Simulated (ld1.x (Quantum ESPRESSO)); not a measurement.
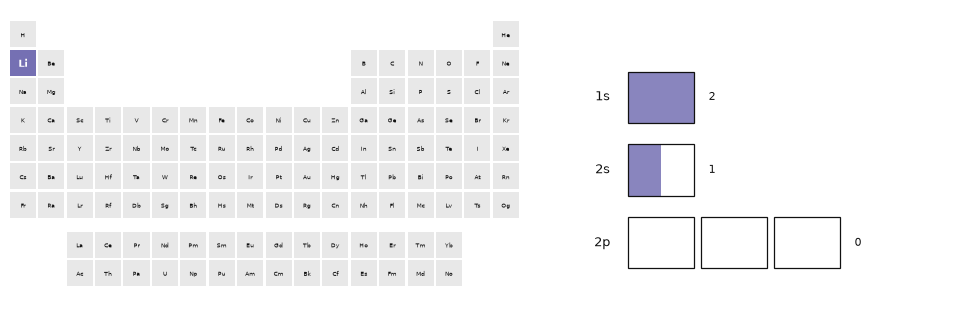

Figure 1. Left, the place of lithium in the periodic table; right, the valence shells of the reference configuration: a box for each of the 2l + 1 orbitals, shaded by the share of the shell that is filled, with the electron count at the right.

**Pseudopotential generation for Li (part 1 of 2)**

Lithium (Li, Z = 3), core none, reference valence 1s2 2s1 2p0, valence charge 3. Computed at this level: TM potential, LDA (PZ), scalar-relativistic, made with ld1.x (Quantum ESPRESSO) 7.5.

**The input**
```
 &input
   title='Li', zed=3., rel=1, dft='PZ', iswitch=3,
   config='[He] 2s1 2p0 3d-2',
   nld=3, rlderiv=4.70, eminld=-6.0, emaxld=5.0, deld=0.02
 /
 &inputp
   pseudotype=2, tm=.true., lloc=2,
   nlcc=.false.,
   file_pseudopw='Li.UPF', file_wfcaegen='ae.wfc', file_wfcncgen='nc.wfc', file_beta='beta', file_chi='chi'
 /
3
1S  1  0   2.00   0.00  0.52  0.52  0.0
2P  2  1   0.00   0.00  4.02  4.02  0.0
3D  3  2  -2.00   0.40  4.34  4.34  0.0
 &test
   configts(1)='1s2 2s1 2p0'
 /
```

**Input of the test run**
```
 &input
   title='Li', zed=3., rel=1, dft='PZ', iswitch=2,
   config='[He] 2s1 2p0 3d-2'
 /
 &test
   file_pseudo='Li.UPF', nconf=7,
   configts(1)='1s2 2s1 2p0',
   configts(2)='1s2 2s0 2p0',
   configts(3)='1s2 2s0.5 2p0',
   configts(4)='1s2 2s0 2p1',
   configts(5)='1s1 2s1 2p0',
   configts(6)='1s2 2s1 2p0', lsdts(6)=1,
   configts(7)='1s2 2s0.5 2p0', lsdts(7)=1
 /
```

Run as:
```bash
ld1.x < Li.in > Li.out
```

**Output**
```
     Program LD1 v.7.5
     --------------------------- All-electron run ----------------------------

     Li
     scalar relativistic calculation

     atomic number is  3.00
     dft =PZ   lsd =0 sic =0 latt =0  beta=0.20 tr2=1.0E-14
     Exchange-correlation= PZ
                           (   1   1   0   0   0   0   0)
     mesh =1017 r(mesh) =  99.62247 a.u. xmin = -7.00 dx = 0.01250
     1 Ry =  13.60569312 eV, c = 137.03599908

     n l     nl                  e(Ry)          e(Ha)          e(eV)
     1 0     1S 1( 2.00)        -3.7559        -1.8779       -51.1013
     2 0     2S 1( 1.00)        -0.2114        -0.1057        -2.8768
     2 1     2P 1( 0.00)        -0.0829        -0.0415        -1.1282

     final scf error:  4.7E-15 reached in  14 iterations

     Etot =     -14.669720 Ry,      -7.334860 Ha,    -199.591708 eV

     Ekin =      14.477654 Ry,       7.238827 Ha,     196.978513 eV
     Encl =     -33.827029 Ry,     -16.913514 Ha,    -460.240172 eV
     Eh   =       7.982512 Ry,       3.991256 Ha,     108.607605 eV
     Exc  =      -3.302857 Ry,      -1.651428 Ha,     -44.937653 eV

     normalization and overlap integrals

     s(1S/1S) =  1.000000  <r> =   0.5887  <r2> =    0.4765  r(max) =   0.3638
     s(2S/2S) =  1.000000  <r> =   3.9312  <r2> =   18.4427  r(max) =   3.1233
     s(2P/2P) =  1.000000  <r> =   5.0086  <r2> =   30.9523  r(max) =   3.9114

     ------------------------ End of All-electron run ------------------------

     --------------------- Generating NC pseudopotential ---------------------

      Generating local pot.: lloc=2, matching radius rcloc =   4.3400

      Wfc   1S  rcut= 0.523  Using Troullier-Martins method

      Wfc   2P  rcut= 4.061  Using Troullier-Martins method

       Warning: n=1, l=0 expected 0 nodes, found 1
       Setting wfc to zero for this iteration
       (This warning will only be printed once per wavefunction)

     ------------------- End of pseudopotential generation -------------------

     --------------------------- All-electron run ----------------------------

     Li
     scalar relativistic calculation

     atomic number is  3.00
     dft =PZ   lsd =0 sic =0 latt =0  beta=0.20 tr2=1.0E-14
     Exchange-correlation= PZ
                           (   1   1   0   0   0   0   0)
     mesh =1017 r(mesh) =  99.62247 a.u. xmin = -7.00 dx = 0.01250
     1 Ry =  13.60569312 eV, c = 137.03599908

     n l     nl                  e(Ry)          e(Ha)          e(eV)
     1 0     1S 1( 2.00)        -3.7559        -1.8779       -51.1013
     2 0     2S 1( 1.00)        -0.2114        -0.1057        -2.8768
     2 1     2P 1( 0.00)        -0.0829        -0.0415        -1.1282

     final scf error:  4.7E-15 reached in  14 iterations

     Etot =     -14.669720 Ry,      -7.334860 Ha,    -199.591708 eV

     Ekin =      14.477654 Ry,       7.238827 Ha,     196.978513 eV
     Encl =     -33.827029 Ry,     -16.913514 Ha,    -460.240172 eV
     Eh   =       7.982512 Ry,       3.991256 Ha,     108.607605 eV
     Exc  =      -3.302857 Ry,      -1.651428 Ha,     -44.937653 eV

     normalization and overlap integrals

     s(1S/1S) =  1.000000  <r> =   0.5887  <r2> =    0.4765  r(max) =   0.3638
     s(2S/2S) =  1.000000  <r> =   3.9312  <r2> =   18.4427  r(max) =   3.1233
     s(2P/2P) =  1.000000  <r> =   5.0086  <r2> =   30.9523  r(max) =   3.9114

     ------------------------ End of All-electron run ------------------------

     Computing logarithmic derivative in   4.68871
     Computing logarithmic derivative in   4.68871
     Computing the partial wave expansion
     R is outside the sphere for l=    0 j= 0.00
     R is outside the sphere for l=    1 j= 0.00
       no projector for channel:   2

     ---------------------- Testing the pseudopotential ----------------------

     Li
     scalar relativistic calculation

     atomic number is  3.00   valence charge is  3.00
     dft =PZ   lsd =0 sic =0 latt =0  beta=0.20 tr2=1.0E-14
     mesh =1017 r(mesh) =  99.62247 xmin = -7.00 dx = 0.01250

     n l     nl             e AE (Ry)        e PS (Ry)    De AE-PS (Ry)
     1 0     1S   1( 2.00)       -3.75588       -3.75599        0.00011
     2 0     2S   1( 1.00)       -0.21144       -0.19399       -0.01745  !
     2 1     2P   1( 0.00)       -0.08292       -0.08292        0.00000

     eps = 3.1E-15  iter = 14

     Etot =     -14.669720 Ry,      -7.334860 Ha,    -199.591708 eV
     Etotps =   -14.509877 Ry,      -7.254939 Ha,    -197.416938 eV

     Ekin =      13.616353 Ry,       6.808176 Ha,     185.259918 eV
     Encl =     -13.825319 Ry,      -6.912659 Ha,    -188.103046 eV
     Ehrt =       7.824652 Ry,       3.912326 Ha,     106.459817 eV
     Ecxc =      -3.255040 Ry,      -1.627520 Ha,     -44.287071 eV
     Epseu=     -18.870524 Ry,      -9.435262 Ha,    -256.746555 eV

     ---------------------- End of pseudopotential test ----------------------
```

**Output of the test run (extracts)**
```
     ---------------------- Testing the pseudopotential ----------------------

     Li
     scalar relativistic calculation

     atomic number is  3.00   valence charge is  3.00
     dft =PZ   lsd =0 sic =0 latt =0  beta=0.20 tr2=1.0E-14
     mesh =1017 r(mesh) =  99.62247 xmin = -7.00 dx = 0.01250

     n l     nl             e AE (Ry)        e PS (Ry)    De AE-PS (Ry)
     1 0     1S   1( 2.00)       -3.75588       -3.75599        0.00011
     2 0     2S   1( 1.00)       -0.21144       -0.19399       -0.01745  !
     2 1     2P   1( 0.00)       -0.08292       -0.08292        0.00000

     eps = 1.7E-15  iter = 12

     Etot =     -14.669720 Ry,      -7.334860 Ha,    -199.591708 eV
     Etotps =   -14.509877 Ry,      -7.254939 Ha,    -197.416938 eV

     Ekin =      13.616353 Ry,       6.808176 Ha,     185.259917 eV
     Encl =     -13.825319 Ry,      -6.912659 Ha,    -188.103046 eV
     Ehrt =       7.824652 Ry,       3.912326 Ha,     106.459816 eV
     Ecxc =      -3.255040 Ry,      -1.627520 Ha,     -44.287071 eV
     Epseu=     -18.870524 Ry,      -9.435262 Ha,    -256.746554 eV

     ---------------------- End of pseudopotential test ----------------------

     ---------------------- Testing the pseudopotential ----------------------

     Li
     scalar relativistic calculation

     atomic number is  3.00   valence charge is  3.00
     dft =PZ   lsd =0 sic =0 latt =0  beta=0.20 tr2=1.0E-14
     mesh =1017 r(mesh) =  99.62247 xmin = -7.00 dx = 0.01250

     n l     nl             e AE (Ry)        e PS (Ry)    De AE-PS (Ry)
     1 0     1S   1( 2.00)       -4.37964       -4.33159       -0.04805  !
     2 0     2S   1( 0.00)       -0.47992       -0.43118       -0.04874  !
     2 1     2P   1( 0.00)       -0.33591       -0.31723       -0.01868  !

     eps = 1.2E-15  iter =  5

     Etot =     -14.284634 Ry,      -7.142317 Ha,    -194.352341 eV
     Etotps =   -14.154227 Ry,      -7.077113 Ha,    -192.578069 eV
     dEtot_ae =       0.385086 Ry
     dEtot_ps =       0.355650 Ry,   Delta E=       0.029436 Ry

     Ekin =      13.359943 Ry,       6.679971 Ha,     181.771283 eV
     Encl =     -12.120452 Ry,      -6.060226 Ha,    -164.907154 eV
     Ehrt =       6.445397 Ry,       3.222699 Ha,      87.694097 eV
     Ecxc =      -3.034260 Ry,      -1.517130 Ha,     -41.283205 eV
     Epseu=     -18.804855 Ry,      -9.402428 Ha,    -255.853090 eV

     ---------------------- End of pseudopotential test ----------------------

     ---------------------- Testing the pseudopotential ----------------------

     Li
     scalar relativistic calculation

     atomic number is  3.00   valence charge is  3.00
     dft =PZ   lsd =0 sic =0 latt =0  beta=0.20 tr2=1.0E-14
     mesh =1017 r(mesh) =  99.62247 xmin = -7.00 dx = 0.01250

     n l     nl             e AE (Ry)        e PS (Ry)    De AE-PS (Ry)
     1 0     1S   1( 2.00)       -4.04129       -4.02182       -0.01947  !
     2 0     2S   1( 0.50)       -0.39112       -0.36242       -0.02871  !
     2 1     2P   1( 0.00)       -0.24726       -0.24182       -0.00543  !

     eps = 2.7E-15  iter =  9

     Etot =     -14.519452 Ry,      -7.259726 Ha,    -197.547213 eV
     Etotps =   -14.371012 Ry,      -7.185506 Ha,    -195.527573 eV
     dEtot_ae =       0.150268 Ry
     dEtot_ps =       0.138866 Ry,   Delta E=       0.011402 Ry

     Ekin =      13.515616 Ry,       6.757808 Ha,     183.889319 eV
     Encl =     -13.038461 Ry,      -6.519230 Ha,    -177.397293 eV
     Ehrt =       7.131303 Ry,       3.565652 Ha,      97.026327 eV
     Ecxc =      -3.136522 Ry,      -1.568261 Ha,     -42.674557 eV
     Epseu=     -18.842948 Ry,      -9.421474 Ha,    -256.371369 eV

     ---------------------- End of pseudopotential test ----------------------

     ---------------------- Testing the pseudopotential ----------------------

     Li
     scalar relativistic calculation

     atomic number is  3.00   valence charge is  3.00
     dft =PZ   lsd =0 sic =0 latt =0  beta=0.20 tr2=1.0E-14
     mesh =1017 r(mesh) =  99.62247 xmin = -7.00 dx = 0.01250

     n l     nl             e AE (Ry)        e PS (Ry)    De AE-PS (Ry)
     1 0     1S   1( 2.00)       -3.86187       -3.82805       -0.03381  !
     2 0     2S   1( 0.00)       -0.24578       -0.21867       -0.02711  !
     2 1     2P   1( 1.00)       -0.11633       -0.10832       -0.00801  !

     eps = 1.1E-15  iter =  7

     Etot =     -14.540819 Ry,      -7.270410 Ha,    -197.837924 eV
     Etotps =   -14.399245 Ry,      -7.199623 Ha,    -195.911710 eV
     dEtot_ae =       0.128901 Ry
     dEtot_ps =       0.110632 Ry,   Delta E=       0.018269 Ry

     Ekin =      13.590362 Ry,       6.795181 Ha,     184.906294 eV
     Encl =     -13.627461 Ry,      -6.813730 Ha,    -185.411051 eV
     Ehrt =       7.642753 Ry,       3.821376 Ha,     103.984946 eV
     Ecxc =      -3.213258 Ry,      -1.606629 Ha,     -43.718607 eV
     Epseu=     -18.791640 Ry,      -9.395820 Ha,    -255.673292 eV

     ---------------------- End of pseudopotential test ----------------------

     ---------------------- Testing the pseudopotential ----------------------

     Li
     scalar relativistic calculation

     atomic number is  3.00   valence charge is  3.00
     dft =PZ   lsd =0 sic =0 latt =0  beta=0.20 tr2=1.0E-14
     mesh =1017 r(mesh) =  99.62247 xmin = -7.00 dx = 0.01250

     n l     nl             e AE (Ry)        e PS (Ry)    De AE-PS (Ry)
     1 0     1S   1( 1.00)       -6.22139       -6.29378        0.07239  !
     2 0     2S   1( 1.00)       -0.90433       -0.82301       -0.08132  !
     2 1     2P   1( 0.00)       -0.74658       -0.71561       -0.03097  !

     eps = 8.4E-15  iter = 17

     Etot =      -9.717575 Ry,      -4.858788 Ha,    -132.214345 eV
     Etotps =    -9.514898 Ry,      -4.757449 Ha,    -129.456780 eV
     dEtot_ae =       4.952145 Ry
     dEtot_ps =       4.994979 Ry,   Delta E=      -0.042835 Ry

     Ekin =       8.366336 Ry,       4.183168 Ha,     113.829805 eV
     Encl =      -8.608417 Ry,      -4.304208 Ha,    -117.123477 eV
     Ehrt =       2.908108 Ry,       1.454054 Ha,      39.566822 eV
     Ecxc =      -1.640580 Ry,      -0.820290 Ha,     -22.321229 eV
     Epseu=     -10.540345 Ry,      -5.270173 Ha,    -143.408701 eV

     ---------------------- End of pseudopotential test ----------------------

     ---------------------- Testing the pseudopotential ----------------------

     Li
     scalar relativistic calculation

     atomic number is  3.00   valence charge is  3.00
     dft =PZ   lsd =1 sic =0 latt =0  beta=0.20 tr2=1.0E-14
     mesh =1017 r(mesh) =  99.62247 xmin = -7.00 dx = 0.01250

     n l     nl             e AE (Ry)        e PS (Ry)    De AE-PS (Ry)
     1 0     1S   1( 1.00)       -3.74870       -3.74685       -0.00185
     2 0     2S   1( 1.00)       -0.23267       -0.21405       -0.01862  !
     2 1     2P   1( 0.00)       -0.09843       -0.09862        0.00019
     1 0     1S   2( 1.00)       -3.73375       -3.73804        0.00429
     2 0     2S   2( 0.00)       -0.13828       -0.12335       -0.01492  !
     2 1     2P   2( 0.00)       -0.02980       -0.02887       -0.00093

     eps = 5.8E-15  iter = 17

     Etot =     -14.686855 Ry,      -7.343427 Ha,    -199.824837 eV
     Etotps =   -14.526103 Ry,      -7.263051 Ha,    -197.637695 eV
     dEtot_ae =      -0.017135 Ry
     dEtot_ps =      -0.016225 Ry,   Delta E=      -0.000909 Ry

     Ekin =      13.635369 Ry,       6.817685 Ha,     185.518651 eV
     Encl =     -13.863631 Ry,      -6.931816 Ha,    -188.624314 eV
     Ehrt =       7.858054 Ry,       3.929027 Ha,     106.914277 eV
     Ecxc =      -3.278407 Ry,      -1.639203 Ha,     -44.604995 eV
     Epseu=     -18.877488 Ry,      -9.438744 Ha,    -256.841313 eV

     ---------------------- End of pseudopotential test ----------------------

     ---------------------- Testing the pseudopotential ----------------------

     Li
     scalar relativistic calculation

     atomic number is  3.00   valence charge is  3.00
     dft =PZ   lsd =1 sic =0 latt =0  beta=0.20 tr2=1.0E-14
     mesh =1017 r(mesh) =  99.62247 xmin = -7.00 dx = 0.01250

     n l     nl             e AE (Ry)        e PS (Ry)    De AE-PS (Ry)
     1 0     1S   1( 1.00)       -4.04109       -4.02005       -0.02103  !
     2 0     2S   1( 0.50)       -0.41042       -0.38068       -0.02974  !
     2 1     2P   1( 0.00)       -0.26344       -0.25793       -0.00551  !
     1 0     1S   2( 1.00)       -4.03167       -4.01457       -0.01710  !
     2 0     2S   2( 0.00)       -0.33796       -0.31054       -0.02742  !
     2 1     2P   2( 0.00)       -0.20150       -0.19597       -0.00553  !

     eps = 7.4E-15  iter = 19

     Etot =     -14.526142 Ry,      -7.263071 Ha,    -197.638236 eV
     Etotps =   -14.377357 Ry,      -7.188678 Ha,    -195.613904 eV
     dEtot_ae =       0.143578 Ry
     dEtot_ps =       0.132521 Ry,   Delta E=       0.011057 Ry

     Ekin =      13.523192 Ry,       6.761596 Ha,     183.992401 eV
     Encl =     -13.050911 Ry,      -6.525456 Ha,    -177.566696 eV
     Ehrt =       7.141367 Ry,       3.570683 Ha,      97.163242 eV
     Ecxc =      -3.145031 Ry,      -1.572516 Ha,     -42.790333 eV
     Epseu=     -18.845972 Ry,      -9.422986 Ha,    -256.412517 eV

     ---------------------- End of pseudopotential test ----------------------
```

(Continued in part 2.) Outcome of the run: generated; the pseudo-atom misses its reference levels by up to 0.24 eV (2s, which has no pseudo-wave of its own); ld1.x warns of wrong node counts.

The calculation behind this needed 0.64 s of wall time on one thread (processor not recorded).
